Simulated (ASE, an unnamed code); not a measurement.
# Twisted 2H-MoTe2/1T-TiSe2 bilayer, 21.79° (42 atoms): cheaper and dearer calculations compared, part 2 of 2

One fixed geometry of twisted 2H-MoTe2/1T-TiSe2 bilayer, 21.79° (42 atoms) is solved on a ladder of settings. A setting counts as converged where the r.m.s. difference of forces stays under 1 % of the r.m.s. force.

unnamed code; Kohn-Sham DFT, PBE+D3(BJ), PAW (set soft_2), plane waves.

The cell: 7 Mo, 14 Te, 7 Ti and 14 Se. The main run has no spin polarisation. Spin–orbit coupling is left out.

So far. Step 4 (Accuracy high): Forces differ from the reference by 0.002 meV/Å r.m.s., 0.0014 % of their size. Step 5 (Cutoff 250 eV): Forces differ from the reference by 38 meV/Å r.m.s., 32 % of their size, far over a tolerance of 1 %; the energy by +678 meV/atom. The setting is coarser than the default on purpose.

## 6. Γ point alone

Γ alone is the cheapest sampling; it is sound only if the cell is large enough.

File input.yaml:

```yaml
crystal:
  lattice:
    - [9.3395, 0.0, 0.0]
    - [-4.66975, 8.08824, 0.0]
    - [0.0, 0.0, 26.04]
  atoms:
    [... the 42 atom lines of step 2 ...]
kpoints:
  mp_grid: { grid: [1, 1, 1] }
hamiltonian:
  xc: pbe
  dispersion: d3bj
scf:
  occupations: { method: gaussian, width: 0.025 }
output:
  forces: true
  populations: true
  dos:
    method: { smearing: { sigma: 0.1 } }
    de: 0.1
    projected:
      site_lists:
        Mo: [Mo]
        Se: [Se]
        Te: [Te]
        Ti: [Ti]
        layer_1: [0, 1, 2, 3, 4, 5, 6, 7, 8, 9, 10, 11, 12, 13, 14, 15, 16, 17, 18, 19, 20]
        layer_2: [21, 22, 23, 24, 25, 26, 27, 28, 29, 30, 31, 32, 33, 34, 35, 36, 37, 38, 39, 40, 41]
  eigenvalues: true
```

Run with:

```bash
$ dft run input.yaml --threads 4 --pin off --max-ram 8192MiB --backend cpu --events-out ev --progress --plain --runs-dir out
```

Numbers of over 12 decimals in the logs are rounded to 6 here.

The program printed:

```text
[...]
Crystal: 42 atoms, lattice volume = 1967.065 Å³
Basis set: ecut = 420 eV, 38463 PW (Γ), exchange–correlation on 128×128×360 points (8 copies of the dense FFT grid, shifted against one another)
Bands: 378, of which v1, the nominal top of the filled ones, is band 315 counted from 1 (314 counted from 0)
Symmetry: 1 space group operations
[...]
k-points: 1
[...]
SCF iter   1: F=—  HF=-226522.252484 eV  |F-HF|=—  |Δ(HF+E_count)|=         —  Δρ=6.11e-3  dr2=2.16e0  ethr=1.77e-3  ⟨swp⟩=8.0  Hψ=1528  notcnv=0
[...]
SCF iter  40: F=-226522.143809 eV  HF=-226522.143809 eV  |F-HF|=4.03e-8  |Δ(HF+E_count)|=   1.06e-7  Δρ=1.48e-6  dr2=9.48e-8  ethr=1.59e-11  ⟨swp⟩=10.0  Hψ=1223  notcnv=0
SCF 1 converged in 40 iterations: F = -226522.143809 eV  dr2 = 9.48e-8
[...]
SCF converged after 40 iterations
Free energy (F): -226522.143809 eV
[...]
Internal energy: -226522.097985 eV  (E = F + TS)
E sigma→0 (E₀):  -226522.120897 eV
Entropy (-TS):   -0.045825 eV (-1.091 meV/atom)
Fermi energy:    3.368265 eV
[...]
--- Forces (eV/Å), atoms counted from 1 ---
  atom   1  Mo    -0.14184668    -0.04855119     0.16202654
  atom   2  Te    -0.09079256     0.02219189    -0.10226211
  atom   3  Te    -0.14389006    -0.11285035    -0.29756523
  atom   4  Mo     0.03385423     0.07957273     0.07294309
  atom   5  Te    -0.07000231     0.14542449     0.05986604
  atom   6  Te     0.08739510     0.03273814    -0.13835863
  atom   7  Mo     0.06176417    -0.05698134     0.22970247
  atom   8  Te    -0.00911599    -0.23554658     0.06858753
  atom   9  Te     0.04856516    -0.12257878    -0.18520932
  atom  10  Mo    -0.18854753     0.16840667    -0.12170440
  atom  11  Te     0.19056656    -0.03053583     0.29951328
  atom  12  Te     0.10039157     0.01683948    -0.18805712
  atom  13  Mo    -0.04814371     0.03431609     0.28225165
  atom  14  Te     0.11738059     0.01004407    -0.11920934
[...]
atom  41  Se     0.04238515     0.31866487     0.10083397
  atom  42  Se     0.15498003     0.04369626     0.04540692
  max |Σ_I F_I| component: 2.06e-5 eV/Å
--- Band table (eV) ---
[...]
--- Löwdin populations: 42 sites ---
  site symbol       q [e]
     0     Mo     14.0415
     1     Te     15.8603
     2     Te     15.8754
[...]
41     Se     16.3102
  spilling = 0.003822 (of n_electrons = 630.000000)
```

The job ended after 49 s (4 threads of Arm Neoverse V2, shared host; peak memory 2.5 GiB).

Forces differ from the reference by 140 meV/Å r.m.s., 117 % of their size, far over a tolerance of 1 %. The setting is coarser than the default on purpose.

## 7. Cost against change

Each row is set against the plane-wave reference (Kohn-Sham DFT, PBE+D3(BJ), PAW (set soft_2), plane waves; r.m.s. force component 0.119 eV/Å). Energies are set beside the reference only for runs with its functional, potentials and electron count. Times are for 4 threads of Arm Neoverse V2, shared host. The reference's time includes grids, which some other runs skip.

| run | Δ force, r.m.s. (meV/Å) | share of r.m.s. force (%) | Δ energy (meV/atom) | cycles | time | host memory (GiB) |
| --- | --- | --- | --- | --- | --- | --- |
| reference | - | - | - | 14 | 2.4 min | 5.4 |
| functional revPBE+D3(BJ) | 29.7 | 24.9 | - | 15 | 2.4 min | 5.5 |
| accuracy high | 0.002 | 0.0014 | 0 | 14 | 2.2 min | 5.6 |
| cutoff 250 eV | 38.5 | 32.2 | 678 | 14 | 60 s | 5.8 |
| Γ point alone | 140 | 117 | 0.0349 | 40 | 49 s | 2.5 |

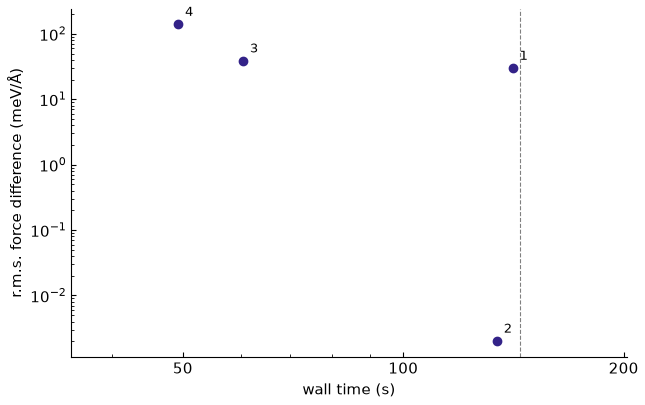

Force difference from the reference against wall time; the dashed line marks the reference's time. Points: 1 functional revPBE+D3(BJ); 2 accuracy high; 3 cutoff 250 eV; 4 Γ point alone.

## 8. The reference in detail

The comparisons rest on this run, so its electronic structure is set out here.

Length of the force by element:

| element | coordination | atoms | mean length of the force (eV/Å) | spread | least | most |
| --- | --- | --- | --- | --- | --- | --- |
| Mo | all | 7 | 0.239 | 0.0688 | 0.102 | 0.323 |
| Se | all | 14 | 0.167 | 0.0806 | 0.0498 | 0.381 |
| Te | all | 14 | 0.202 | 0.0511 | 0.121 | 0.299 |
| Ti | all | 7 | 0.186 | 0.0713 | 0.0666 | 0.294 |

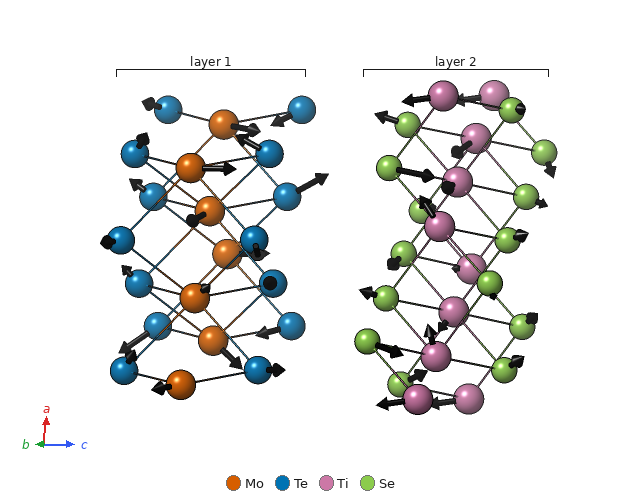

Forces as arrows; the longest in the cell is 0.381 eV/Å. Some periodic images of atoms are drawn too.

Löwdin charges by element (they lack the spilled electrons, 0.058 e an atom on average):

| element | coordination | atoms | mean charge (e) | spread | least | most |
| --- | --- | --- | --- | --- | --- | --- |
| Mo | all | 7 | -0.0483 | 0.0047 | -0.0571 | -0.0423 |
| Se | all | 14 | -0.295 | 0.0127 | -0.313 | -0.279 |
| Te | all | 14 | 0.136 | 0.0106 | 0.121 | 0.150 |
| Ti | all | 7 | 0.714 | 0.0047 | 0.707 | 0.723 |

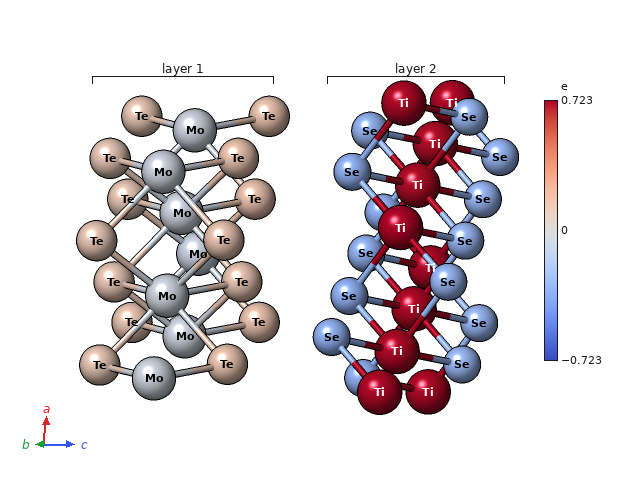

Atoms coloured by Löwdin charge. Some periodic images of atoms are drawn too.

By region:

| region | atoms | mean length of the force (eV/Å) |
| --- | --- | --- |
| layer 1 | 21 | 0.214 |
| layer 2 | 21 | 0.173 |

Density of states as counts of states in windows of 1 eV (from the Fermi level), total and the larger projections:

| from (eV) | to (eV) | total | layer 1 | Se p | Te p | Ti d | Mo d | Te s |
| --- | --- | --- | --- | --- | --- | --- | --- | --- |
| -14 | -13 | 3.5 | 0.0 | 0.1 | 0.0 | 0.0 | 0.0 | 0.0 |
| -13 | -12 | 27.8 | 3.5 | 0.3 | 0.2 | 1.2 | 0.0 | 2.2 |
| -12 | -11 | 8.2 | 8.0 | 0.0 | 0.5 | 0.0 | 0.3 | 6.5 |
| -11 | -10 | 16.5 | 16.4 | 0.0 | 0.5 | 0.0 | 1.7 | 13.8 |
| -10 | -6 | 0.0 | 0.0 | 0.0 | 0.0 | 0.0 | 0.0 | 0.0 |
| -6 | -5 | 3.5 | 2.0 | 1.1 | 1.5 | 0.2 | 0.3 | 0.0 |
| -5 | -4 | 32.6 | 16.7 | 11.8 | 11.5 | 2.1 | 4.1 | 0.4 |
| -4 | -3 | 31.8 | 15.3 | 12.2 | 10.0 | 3.1 | 3.8 | 0.8 |
| -3 | -2 | 48.3 | 20.8 | 18.3 | 12.0 | 8.0 | 7.9 | 0.5 |
| -2 | -1 | 40.9 | 22.7 | 14.3 | 12.0 | 2.6 | 9.9 | 0.6 |
| -1 | 0 | 24.8 | 18.9 | 3.3 | 8.1 | 2.0 | 10.4 | 0.2 |
| 0 | 1 | 14.8 | 0.4 | 2.9 | 0.1 | 11.1 | 0.2 | 0.0 |
| 1 | 2 | 47.8 | 20.1 | 4.6 | 5.6 | 22.1 | 13.8 | 0.2 |
| 2 | 3 | 30.6 | 17.1 | 4.2 | 7.6 | 7.4 | 8.8 | 0.6 |

The stored curve holds about 238 of the 630 electrons; the rest, give or take the few that broadening carries across the Fermi level, lie in deeper levels below its range.

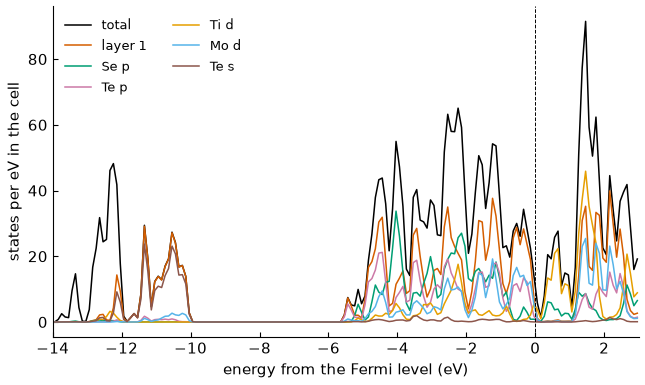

Total and projected density of states, with the broadening of the input.

The levels nearest the highest filled one (over half full), pooled over k-points and spins:

| level less the highest filled one (eV) | occupation |
| --- | --- |
| -0.127 | 2 |
| -0.124 | 2 |
| -0.121 | 2 |
| -0.0057 | 1.42 |
| -0.0049 | 1.39 |
| 0 | 1.19 |
| 0.338 | 0 |
| 0.343 | 0 |
| 0.353 | 0 |
| 0.367 | 0 |
| 0.379 | 0 |
| 0.386 | 0 |

Planar average of the electrostatic potential energy along the normal, with the Fermi level as zero, after a running mean with a triangular window 4 Å wide at its base:

| height (Å) | potential energy (eV) |
| --- | --- |
| 0.0 | 5.14 |
| 1.0 | 5.10 |
| 2.0 | 5.07 |
| 3.0 | 5.03 |
| 4.2 | 4.97 |
| 5.2 | 4.64 |
| 6.2 | 3.08 |
| 7.2 | 0.24 |
| 8.2 | -3.47 |
| 9.3 | -7.00 |
| 10.4 | -6.79 |
| 11.4 | -3.14 |
| 12.4 | 0.15 |
| 13.5 | 1.06 |
| 14.5 | -1.16 |
| 15.5 | -4.50 |
| 16.6 | -5.91 |
| 17.6 | -3.97 |
| 18.7 | -0.13 |
| 19.7 | 3.42 |
| 20.7 | 5.06 |
| 21.7 | 5.27 |
| 22.9 | 5.24 |
| 23.9 | 5.21 |
| 24.9 | 5.18 |
| 25.9 | 5.14 |

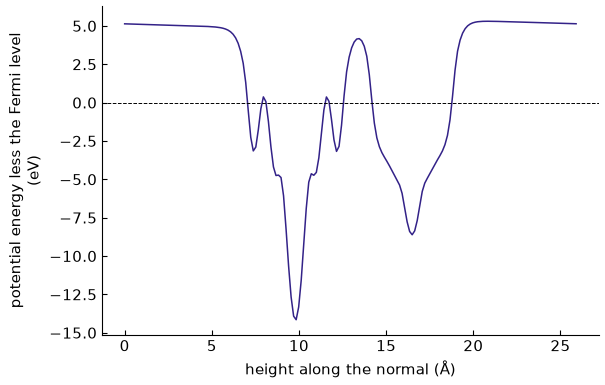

Planar average of the electrostatic potential energy; the dashed line is the Fermi level.

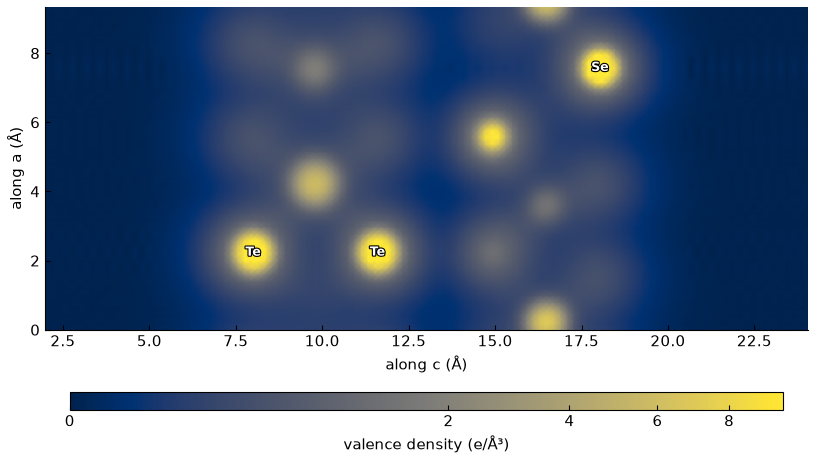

Valence density in the ca plane at fractional y = 0.048, with atoms of Te and Se within 0.2 Å of it. It is the smooth field of the valence electrons, not physical close to the nuclei. The colour scale is stretched toward low values. The far vacuum is left out of the map.

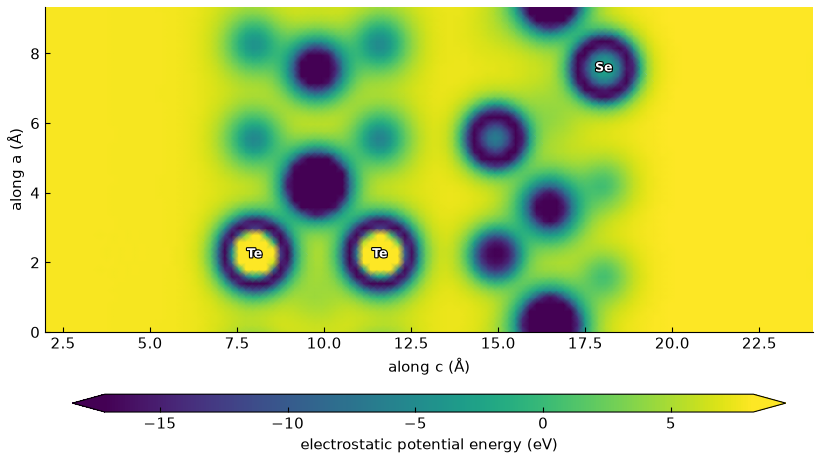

Electrostatic potential energy in the ca plane at fractional y = 0.048, with atoms of Te and Se within 0.2 Å of it. With pseudopotentials it is smooth inside the atoms' cores, unlike the true potential. The far vacuum is left out of the map.

Mean Löwdin charges: Mo -0.05, Se -0.30, Te +0.14, Ti +0.71 e (they miss 0.39 % of the electrons, so they add up to more than the cell's charge). Just under the Fermi level the largest share is Mo d (44 % of the projected weight), just over it Ti d (69 % of the projected weight). The potential slopes across the vacuum by 0.034 eV/Å: the slab bears a dipole, and with periodic images along the normal there is no flat vacuum level to read.

## 9. Structure statistics

These statistics describe the geometry on which the runs were made.

Normalised to the volume that the atoms fill. Pair distribution functions g(r), in bins of 0.2 Å:

| r (Å) | total | Se-Se | Se-Te | Se-Mo | Se-Ti | Te-Te | Te-Mo |
| --- | --- | --- | --- | --- | --- | --- | --- |
| 2.50 | 2.63 | 0.00 | 0.00 | 0.00 | 23.70 | 0.00 | 0.00 |
| 2.70 | 2.33 | 0.00 | 0.00 | 0.00 | 0.00 | 0.00 | 20.93 |
| 2.90 | 0.00 | 0.00 | 0.00 | 0.00 | 0.00 | 0.00 | 0.00 |
| 3.10 | 0.00 | 0.00 | 0.00 | 0.00 | 0.00 | 0.00 | 0.00 |
| 3.30 | 0.00 | 0.00 | 0.00 | 0.00 | 0.00 | 0.00 | 0.00 |
| 3.50 | 4.33 | 12.45 | 0.47 | 0.00 | 0.00 | 13.05 | 0.00 |
| 3.70 | 0.87 | 5.64 | 0.41 | 0.00 | 0.00 | 1.41 | 0.00 |
| 3.90 | 0.16 | 0.00 | 0.72 | 0.00 | 0.00 | 0.00 | 0.00 |
| 4.10 | 0.00 | 0.00 | 0.00 | 0.00 | 0.00 | 0.00 | 0.00 |
| 4.30 | 1.04 | 0.00 | 0.59 | 0.00 | 8.15 | 0.00 | 0.00 |
| 4.50 | 0.93 | 0.00 | 0.27 | 0.00 | 0.00 | 0.00 | 7.80 |
| 4.70 | 0.11 | 0.00 | 0.50 | 0.00 | 0.00 | 0.00 | 0.00 |
| 4.90 | 0.05 | 0.00 | 0.00 | 0.00 | 0.00 | 0.00 | 0.00 |
| 5.10 | 1.12 | 2.96 | 0.21 | 0.14 | 0.00 | 6.10 | 0.00 |
| 5.30 | 0.26 | 0.00 | 0.40 | 0.78 | 0.00 | 0.00 | 0.00 |
| 5.50 | 0.41 | 0.00 | 0.38 | 0.00 | 2.85 | 0.00 | 0.00 |
| 5.70 | 2.15 | 0.00 | 0.33 | 1.25 | 7.00 | 0.00 | 9.64 |
| 5.90 | 0.09 | 0.00 | 0.00 | 0.11 | 0.00 | 0.00 | 0.00 |
| 6.10 | 1.49 | 4.44 | 0.30 | 0.00 | 0.00 | 4.15 | 0.00 |
| 6.30 | 0.72 | 3.72 | 0.41 | 1.14 | 0.00 | 0.00 | 0.00 |
| 6.50 | 0.24 | 0.00 | 0.57 | 0.52 | 0.00 | 0.00 | 0.00 |
| 6.70 | 0.08 | 0.00 | 0.00 | 0.00 | 0.00 | 0.00 | 0.00 |
| 6.90 | 0.28 | 0.00 | 0.85 | 0.46 | 0.00 | 0.00 | 0.00 |
| 7.10 | 1.65 | 3.12 | 0.40 | 0.90 | 0.00 | 6.20 | 0.00 |
| 7.30 | 0.38 | 0.00 | 0.83 | 0.14 | 0.00 | 0.00 | 0.00 |
| 7.50 | 1.44 | 0.00 | 0.65 | 0.27 | 5.50 | 0.00 | 5.40 |
| 7.70 | 0.23 | 0.00 | 0.41 | 0.73 | 0.00 | 0.00 | 0.00 |
| 7.90 | 0.78 | 2.33 | 0.26 | 0.53 | 0.00 | 2.47 | 0.00 |

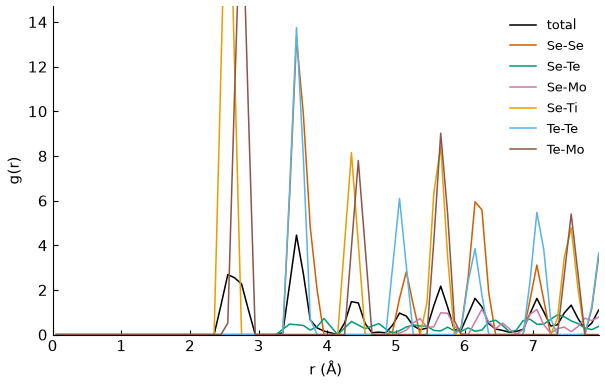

Pair distribution functions, lightly smoothed, with peaks cut at 14.

Bonds by pair of elements; cutoffs follow the first minimum of g(r), held within bounds set by covalent radii, and pairs that aren't listed don't count as bonded:

| pair A-B | cutoff (Å) | bonds | mean length (Å) | spread (Å) | shortest (Å) | B about A | A about B |
| --- | --- | --- | --- | --- | --- | --- | --- |
| Se-Ti | 3.28 | 42 | 2.56 | 0.013 | 2.53 | 3 | 6 |
| Te-Mo | 3.42 | 42 | 2.72 | 0.011 | 2.70 | 3 | 6 |

How many atoms have how many bonded neighbours:

| element | mean | 3 | 6 |
| --- | --- | --- | --- |
| Mo | 6 | 0 | 7 |
| Se | 3 | 14 | 0 |
| Te | 3 | 14 | 0 |
| Ti | 6 | 0 | 7 |

With the cutoffs above, all Mo atoms have 6, all Se atoms have 3, all Te atoms have 3 and all Ti atoms have 6 bonded neighbours.

The surroundings of Se33, which bears the longest force, nearest first, numbered as they follow in the input and with coordinates relative to it.

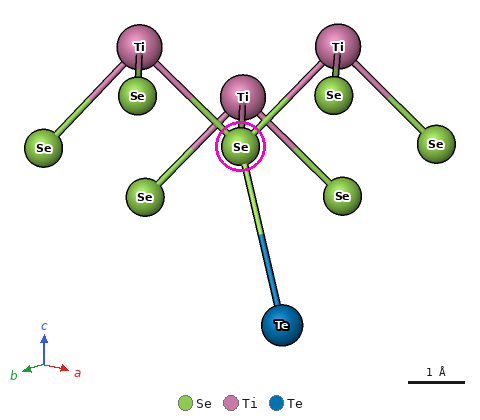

The atoms of the table, within 3.6 Å (arrows a, b, c point along x, y, z); some may hide others; the central atom is ringed.

| atom | x | y | z | distance (Å) | bonds | Löwdin charge (e) | Fx | Fy | Fz (eV/Å) |
| --- | --- | --- | --- | --- | --- | --- | --- | --- | --- |
| Se33 | 0.00 | 0.00 | 0.00 | 0.00 | 3 | -0.31 | -0.145 | 0.128 | 0.328 |
| Ti25 | 1.33 | 1.55 | 1.56 | 2.57 | 6 | 0.72 | -0.043 | 0.010 | -0.229 |
| Ti37 | 0.68 | -1.93 | 1.55 | 2.57 | 6 | 0.71 | -0.131 | 0.140 | -0.049 |
| Ti31 | -2.03 | 0.39 | 1.56 | 2.59 | 6 | 0.72 | 0.188 | 0.017 | -0.122 |
| Te14 | 0.65 | -0.38 | -3.32 | 3.41 | 3 | 0.15 | 0.128 | -0.002 | -0.210 |
| Se30 | -0.66 | -3.44 | 0.00 | 3.50 | 3 | -0.31 | -0.005 | -0.164 | -0.108 |
| Se39 | 2.66 | -2.30 | 0.01 | 3.52 | 3 | -0.30 | 0.068 | 0.008 | -0.194 |
| Se27 | 3.33 | 1.17 | 0.00 | 3.53 | 3 | -0.31 | -0.001 | -0.165 | 0.196 |
| Se36 | -2.67 | 2.32 | 0.00 | 3.54 | 3 | -0.31 | 0.004 | 0.020 | 0.046 |
| Se24 | -3.35 | -1.16 | 0.01 | 3.54 | 3 | -0.31 | -0.001 | 0.091 | -0.130 |
| Se42 | 0.65 | 3.49 | 0.01 | 3.55 | 3 | -0.31 | 0.118 | -0.054 | 0.136 |

The column of bonds counts only the pairs Se-Ti within 3.28 Å, Te-Mo within 3.42 Å; other neighbours, such as metal atoms beside each other in a compound, aren't counted, and periodic images can show an atom twice.

## 10. Results

| Property | Result |
| --- | --- |
| free energy per atom | -5393.3844 eV/atom |
| r.m.s. force component | 0.1195 eV/Å |
| wall time of the 5 DFT runs | 8.8 min |

What this shows: Tightening the reference moves its forces by 0.0014 % with the preset high at the same cutoff, within the tolerance. No finished run tests a higher cutoff or a denser k-mesh on its own, so convergence there is open, and in a cell without a clear gap sampling can be the largest error. Of the other numerical variants, cutoff 250 eV (32 %) and Γ point alone (117 %) lie over 1 %. The change to functional revPBE+D3(BJ) moves the forces by 30 meV/Å r.m.s. (25 %).

Levels near the Fermi energy are neither full nor empty under the smearing, so no gap is quoted. With the cutoffs above, all Mo atoms have 6, all Se atoms have 3, all Te atoms have 3 and all Ti atoms have 6 bonded neighbours.

Caveats: The geometry was built by rule, was displaced at random and isn't relaxed at this level: its force components are 0.12 eV/Å r.m.s. The slab bears a dipole and has periodic images along its normal, so a spurious field crosses the vacuum.

[Logs are printed without paths, hosts, clocks, repeated set-up lines and the standing remarks that a program may print on its own settings, such as how far it seeks lower states.]

[Hosts, paths, dates, database ids (printed as entryN), source tags and the programs' standing remarks are cut or masked in the printed files.]
